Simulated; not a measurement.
Single-point calculation, with input and output: Sr₃₂O₃₁N (charge −1) (part 1 of 2)

The run: single-point calculation of Sr₃₂O₃₁N (defect cell, 64 atoms in the cell, total charge −1). Method and program: DFT, HSE06, PAW, plane waves (unnamed code).

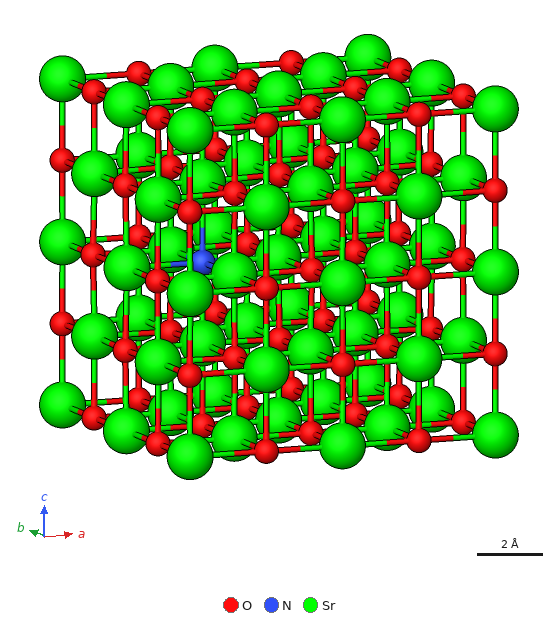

*The structure (ball-and-stick view of the cell of the calculation, seen slightly off an axis).*

Near neighbours in the crystal (not all of them lie inside the picture): O has 6 Sr at 2.53 to 2.59 Å; N has 6 Sr at 2.53 Å; Sr has 6 O at 2.53 to 2.57 Å; Sr has 1 N at 2.53 Å and 5 O at 2.59 Å.

Input:
```yaml
crystal:
  lattice:
    - [10.245493, 0.000000, 0.000000]
    - [0.000000, 10.245493, 0.000000]
    - [0.000000, 0.000000, 10.245493]
  atoms:
    - { symbol: O, position: [0.249980, 0.000524, 0.999514] }
    - { symbol: O, position: [0.249954, 0.000534, 0.499505] }
    - { symbol: O, position: [0.249973, 0.500523, 0.999530] }
    - { symbol: O, position: [0.749954, 0.000545, 0.999544] }
    - { symbol: O, position: [0.749955, 0.000517, 0.499548] }
    - { symbol: O, position: [0.749963, 0.500540, 0.999585] }
    - { symbol: O, position: [0.749961, 0.500507, 0.499595] }
    - { symbol: O, position: [0.999419, 0.249989, 0.999529] }
    - { symbol: O, position: [0.997033, 0.247596, 0.499559] }
    - { symbol: O, position: [0.999423, 0.751100, 0.999502] }
    - { symbol: O, position: [0.997011, 0.753476, 0.499559] }
    - { symbol: O, position: [0.500505, 0.249983, 0.999557] }
    - { symbol: O, position: [0.502919, 0.247559, 0.499516] }
    - { symbol: O, position: [0.500513, 0.751061, 0.999524] }
    - { symbol: O, position: [0.502901, 0.753444, 0.499540] }
    - { symbol: O, position: [0.999424, 0.000508, 0.248995] }
    - { symbol: O, position: [0.999423, 0.000528, 0.750076] }
    - { symbol: O, position: [0.997024, 0.500561, 0.246597] }
    - { symbol: O, position: [0.997027, 0.500538, 0.752521] }
    - { symbol: O, position: [0.500527, 0.000533, 0.249001] }
    - { symbol: O, position: [0.500515, 0.000565, 0.750077] }
    - { symbol: O, position: [0.502915, 0.500545, 0.246614] }
    - { symbol: O, position: [0.502907, 0.500509, 0.752487] }
    - { symbol: O, position: [0.249943, 0.247591, 0.246580] }
    - { symbol: O, position: [0.249967, 0.247564, 0.752483] }
    - { symbol: O, position: [0.249961, 0.753490, 0.246577] }
    - { symbol: O, position: [0.249968, 0.753460, 0.752442] }
    - { symbol: O, position: [0.749971, 0.249995, 0.248992] }
    - { symbol: O, position: [0.749976, 0.249977, 0.750080] }
    - { symbol: O, position: [0.749962, 0.751084, 0.248982] }
    - { symbol: O, position: [0.749952, 0.751066, 0.750075] }
    - { symbol: N, position: [0.249948, 0.500515, 0.499513] }
    - { symbol: Sr, position: [0.000457, 0.000555, 0.999544] }
    - { symbol: Sr, position: [0.000722, 0.000505, 0.499536] }
    - { symbol: Sr, position: [0.000704, 0.500523, 0.999542] }
    - { symbol: Sr, position: [0.002789, 0.500566, 0.499552] }
    - { symbol: Sr, position: [0.499458, 0.000522, 0.999548] }
    - { symbol: Sr, position: [0.499188, 0.000546, 0.499542] }
    - { symbol: Sr, position: [0.499180, 0.500557, 0.999554] }
    - { symbol: Sr, position: [0.497109, 0.500490, 0.499551] }
    - { symbol: Sr, position: [0.249968, 0.251307, 0.999518] }
    - { symbol: Sr, position: [0.249973, 0.253369, 0.499580] }
    - { symbol: Sr, position: [0.249934, 0.749750, 0.999516] }
    - { symbol: Sr, position: [0.249931, 0.747691, 0.499496] }
    - { symbol: Sr, position: [0.749947, 0.251037, 0.999545] }
    - { symbol: Sr, position: [0.749960, 0.251286, 0.499555] }
    - { symbol: Sr, position: [0.749957, 0.750031, 0.999535] }
    - { symbol: Sr, position: [0.749948, 0.749763, 0.499528] }
    - { symbol: Sr, position: [0.249937, 0.000539, 0.250295] }
    - { symbol: Sr, position: [0.249943, 0.000533, 0.748777] }
    - { symbol: Sr, position: [0.249963, 0.500564, 0.252375] }
    - { symbol: Sr, position: [0.249922, 0.500496, 0.746688] }
    - { symbol: Sr, position: [0.749945, 0.000551, 0.250036] }
    - { symbol: Sr, position: [0.749971, 0.000516, 0.749040] }
    - { symbol: Sr, position: [0.749915, 0.500528, 0.250320] }
    - { symbol: Sr, position: [0.749971, 0.500540, 0.748766] }
    - { symbol: Sr, position: [0.000755, 0.251335, 0.250350] }
    - { symbol: Sr, position: [0.000734, 0.251318, 0.748763] }
    - { symbol: Sr, position: [0.000703, 0.749752, 0.250296] }
    - { symbol: Sr, position: [0.000730, 0.749751, 0.748755] }
    - { symbol: Sr, position: [0.499163, 0.251325, 0.250321] }
    - { symbol: Sr, position: [0.499204, 0.251293, 0.748782] }
    - { symbol: Sr, position: [0.499154, 0.749781, 0.250326] }
    - { symbol: Sr, position: [0.499153, 0.749747, 0.748745] }
  symmetry: { detect: false }
kpoints:
  mp_grid: { grid: [1, 1, 1], shift: [0.25, 0.25, 0.25] }
hamiltonian:
  xc: hse06
total_charge: -1
scf:
  occupations: { method: fermi_dirac, width: 0.01 }
output:
  forces: true
  eigenvalues: true
  populations: true
  charged_corrections: { epsilon: 14.5 }
  eigenstates: { kpoints: [[0.25, 0.25, 0.25]], e_range: [-6.0, 6.0], localisation: true }
  write_density: true
  write_potential: true
  elf: true
  volumetric_format: npy
```

Machine: 8 threads of Arm Neoverse-V2, 18 GiB of memory available, shared host.

Run as:
```bash
dft run in.yaml --threads 8 --pin off --max-ram 17100MiB --runs-dir r --events-out ev --progress --plain
```

What the program printed:
```
Pseudopotentials: kind: paw
Functional definition: HSE06
  parameter a = 0.25
  parameter omega = 0.11/bohr
  exchange = pbe_x - a*pbe_x_sr(omega) + a*exact_x_sr(omega)
  correlation = pbe_c
Crystal: 64 atoms, lattice volume = 1075.471 Å³
Basis set: ecut = 420 eV, 21079 PW (Γ), exchange–correlation on 144×144×144 points (8 copies of the dense FFT grid, shifted against one another)
Bands: 320, of which v1, the nominal top of the filled ones, is band 256 counted from 1 (255 counted from 0)
Symmetry: 1 space group operations
k-points: 1
Non-local potential: O, projectors of the file, l = 0: 2, l = 1: 2, l = 2: 1
Non-local potential: N, projectors of the file, l = 0: 2, l = 1: 2, l = 2: 1
Non-local potential: Sr, projectors of the file, l = 0: 3, l = 1: 2, l = 2: 2
PAW form: soft (Blöchl's): semilocal exchange-correlation on the pseudo side does not see the compensation charge
PAW frozen core: O, regenerated for the run's functional, and the local potential with it (the file was generated under x = pbe(κ = 0.804, μ = 0.2195149727645171), c = pbe(β = 0.06672455060314922))
PAW frozen core: N, regenerated for the run's functional, and the local potential with it (the file was generated under x = pbe(κ = 0.804, μ = 0.2195149727645171), c = pbe(β = 0.06672455060314922))
PAW frozen core: Sr, regenerated for the run's functional, and the local potential with it (the file was generated under x = pbe(κ = 0.804, μ = 0.2195149727645171), c = pbe(β = 0.06672455060314922))
PAW one-centre angular grid: O, 110 points (default); XC on 96 Gauss nodes
PAW one-centre angular grid: N, 110 points (default); XC on 64 Gauss nodes
PAW one-centre angular grid: Sr, 110 points (default); XC on 64 Gauss nodes
Initial density: superposition of atomic densities (neutral atoms scaled as one to the charged cell's electrons: chi_scale 0, normalization atom), corrected by the library's trained network
Initial wavefunctions: pseudopotential atomic-orbital guess
Functional: x = pbe(κ = 0.804, μ = 0.2195149727645171), c = pbe(β = 0.06672455060314922), warm-up for x = pbe(κ = 0.804, μ = 0.2195149727645171) + 0.25 (exact − pbe) at short range (hse, ω = 0.20786987370883472 Å⁻¹), c = pbe(β = 0.06672455060314922); HSE06 as pw.x's `hse` composes it (authors' and Libxc's form: `xc: wpbeh`)
SCF iter   1: F=—  HF=-131471.652874 eV  |F-HF|=—  |Δ(HF+E_count)|=         —  Δρ=4.51e-3  dr2=2.98e-1  ethr=1.77e-3  ⟨swp⟩=17.0  Hψ=1773  notcnv=0
preconditioner: auto → none  [insulator: Δε(μ)=2.601 eV  Ē_g=14.731 eV  σ=0.010 eV  W_gap=1.00  n_scr=250 (ndim 8)  ℏωp=24.0 eV  f_vac=0.000  D(μ)=0.00/eV (n_scr^D=0)]
iter 2 solved again at ethr=3.64e-6 eV; its pass at ethr=5.81e-5 eV (dr2=1.87e-2 eV) is discarded
SCF iter   2: F=—  HF=-131471.606099 eV  |F-HF|=—  |Δ(HF+E_count)|=   4.68e-2  Δρ=1.10e-3  dr2=1.93e-2  ethr=3.64e-6  ⟨swp⟩=7.0  Hψ=1809  notcnv=0  defer=17
SCF iter   3: F=—  HF=-131471.602605 eV  |F-HF|=—  |Δ(HF+E_count)|=   3.49e-3  Δρ=3.07e-4  dr2=1.57e-3  ethr=3.64e-6  ⟨swp⟩=7.0  Hψ=837  notcnv=0  defer=7
SCF iter   4: F=-131471.602551 eV  HF=-131471.602895 eV  |F-HF|=3.44e-4  |Δ(HF+E_count)|=   2.90e-4  Δρ=1.99e-4  dr2=5.13e-4  ethr=3.06e-7  ⟨swp⟩=8.0  Hψ=1009  notcnv=0  defer=7
SCF 1 stopped early in 4 iterations: F = -131471.602551 eV  dr2 = 5.13e-4
  greatest PAW one-centre occupation: 0.987 electrons in one spin orbital (limit 2), on the Sr atom at site 51 (counted from 0), in its partial waves of l = 0
Initial density: handed on by an earlier stage of this run
Initial wavefunctions: those handed on with the density
Functional: x = pbe(κ = 0.804, μ = 0.2195149727645171) + 0.25 (exact − pbe) at short range (hse, ω = 0.20786987370883472 Å⁻¹), c = pbe(β = 0.06672455060314922); HSE06 as pw.x's `hse` composes it (authors' and Libxc's form: `xc: wpbeh`)
Exchange kernel: α = 0.2500, screened, ω = 0.2079 Å⁻¹, Wigner–Seitz truncation, v(0) = 917.3566 eV·Å³, q-mesh 1×1×1, nearest image of the exchange supercell L = 10.25 Å, pair-density grid 50×50×50, without the augmentation charges, whose exchange is taken in its separable form (sized by the pseudopotential files, 72×72×72 at the most)
Frozen-core exchange: fock
SCF iter   1: F=—  HF=-131547.316945 eV  |F-HF|=—  |Δ(HF+E_count)|=         —  Δρ=7.45e-3  dr2=9.91e-1  ethr=1.00e-6  ⟨swp⟩=12.0  Hψ=1649  notcnv=0
preconditioner: auto → none  [insulator: Δε(μ)=3.525 eV  Ē_g=16.897 eV  σ=0.010 eV  W_gap=1.00  n_scr=250 (ndim 8)  ℏωp=24.0 eV  f_vac=0.000  D(μ)=0.00/eV (n_scr^D=0)]
SCF iter   2: F=—  HF=-131547.115714 eV  |F-HF|=—  |Δ(HF+E_count)|=   2.01e-1  Δρ=7.57e-3  dr2=4.16e-1  ethr=1.00e-6  ⟨swp⟩=10.0  Hψ=1479  notcnv=0
SCF iter   3: F=—  HF=-131547.028031 eV  |F-HF|=—  |Δ(HF+E_count)|=   8.77e-2  Δρ=1.97e-3  dr2=5.10e-2  ethr=1.00e-6  ⟨swp⟩=5.0  Hψ=1207  notcnv=0
SCF iter   4: F=—  HF=-131547.203939 eV  |F-HF|=—  |Δ(HF+E_count)|=   1.76e-1  Δρ=1.20e-3  dr2=2.34e-2  ethr=1.00e-6  ⟨swp⟩=5.0  Hψ=1116  notcnv=0
SCF iter   5: F=—  HF=-131547.198070 eV  |F-HF|=—  |Δ(HF+E_count)|=   5.87e-3  Δρ=4.20e-4  dr2=3.60e-3  ethr=1.00e-6  ⟨swp⟩=5.0  Hψ=881  notcnv=0
SCF iter   6: F=—  HF=-131547.197455 eV  |F-HF|=—  |Δ(HF+E_count)|=   6.15e-4  Δρ=9.20e-5  dr2=2.06e-4  ethr=5.54e-7  ⟨swp⟩=5.0  Hψ=599  notcnv=0
SCF iter   7: F=—  HF=-131547.199354 eV  |F-HF|=—  |Δ(HF+E_count)|=   1.90e-3  Δρ=9.57e-5  dr2=7.99e-5  ethr=1.26e-8  ⟨swp⟩=5.0  Hψ=1054  notcnv=0
SCF iter   8: F=-131547.199248 eV  HF=-131547.199341 eV  |F-HF|=9.37e-5  |Δ(HF+E_count)|=   1.22e-5  Δρ=1.78e-5  dr2=3.60e-6  ethr=1.26e-8  ⟨swp⟩=4.0  Hψ=585  notcnv=0
SCF 2 stopped early in 8 iterations: F = -131547.199248 eV  dr2 = 3.60e-6
  Residual-converged pass: ⟨swp⟩=4.0  Hψ=940  notcnv=0  max |occ|·‖R‖ = 6.2e-6 eV (tolerance 6.7e-6 eV)  dr2=3.44e-6  dr2_onsite=3.62e-7  max |Δocc| = 0.0e0
  greatest PAW one-centre occupation: 0.987 electrons in one spin orbital (limit 2), on the Sr atom at site 43 (counted from 0), in its partial waves of l = 0
hybrid outer 1: dexx = +1.993e-1 eV, tail = 1.28e-4 eV
SCF iter   1: F=—  HF=-131547.197547 eV  |F-HF|=—  |Δ(HF+E_count)|=         —  Δρ=2.55e-5  dr2=4.56e-6  ethr=1.25e-7  ⟨swp⟩=11.0  Hψ=907  notcnv=0
preconditioner: auto → none  [insulator: Δε(μ)=3.400 eV  Ē_g=16.875 eV  σ=0.010 eV  W_gap=1.00  n_scr=250 (ndim 8)  ℏωp=24.0 eV  f_vac=0.000  D(μ)=0.00/eV (n_scr^D=0)]
SCF iter   2: F=—  HF=-131547.197547 eV  |F-HF|=—  |Δ(HF+E_count)|=   2.53e-7  Δρ=1.28e-5  dr2=5.04e-7  ethr=7.59e-10  ⟨swp⟩=4.0  Hψ=825  notcnv=0
SCF iter   3: F=—  HF=-131547.197549 eV  |F-HF|=—  |Δ(HF+E_count)|=   1.28e-6  Δρ=5.54e-6  dr2=2.00e-7  ethr=8.03e-11  ⟨swp⟩=5.0  Hψ=877  notcnv=0  defer=9
SCF iter   4: F=-131547.197549 eV  HF=-131547.197549 eV  |F-HF|=3.38e-9  |Δ(HF+E_count)|=   5.85e-9  Δρ=9.60e-7  dr2=8.15e-9  ethr=3.79e-11  ⟨swp⟩=5.0  Hψ=700  notcnv=0  defer=5
SCF 3 converged in 4 iterations: F = -131547.197549 eV  dr2 = 8.15e-9
  Residual-converged pass: ⟨swp⟩=3.0  Hψ=702  notcnv=0  max |occ|·‖R‖ = 2.2e-6 eV (tolerance 2.5e-6 eV)  dr2=8.31e-9  dr2_onsite=8.11e-10  max |Δocc| = 0.0e0
  greatest PAW one-centre occupation: 0.988 electrons in one spin orbital (limit 2), on the Sr atom at site 39 (counted from 0), in its partial waves of l = 0
```

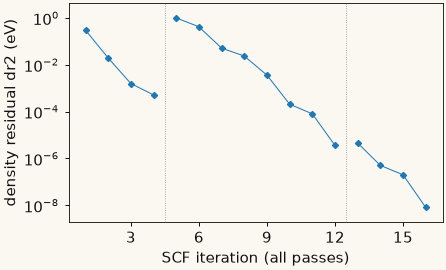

*Convergence of the self-consistent field: density residual dr2 against the SCF iteration. The run starts with a semilocal functional; after that each stretch between dotted lines is one SCF of the hybrid functional between two exact rebuilds of the exchange operator by the outer loop. Early passes are stopped at a loose threshold.*

The passes take 4, 8 and 4 iterations.
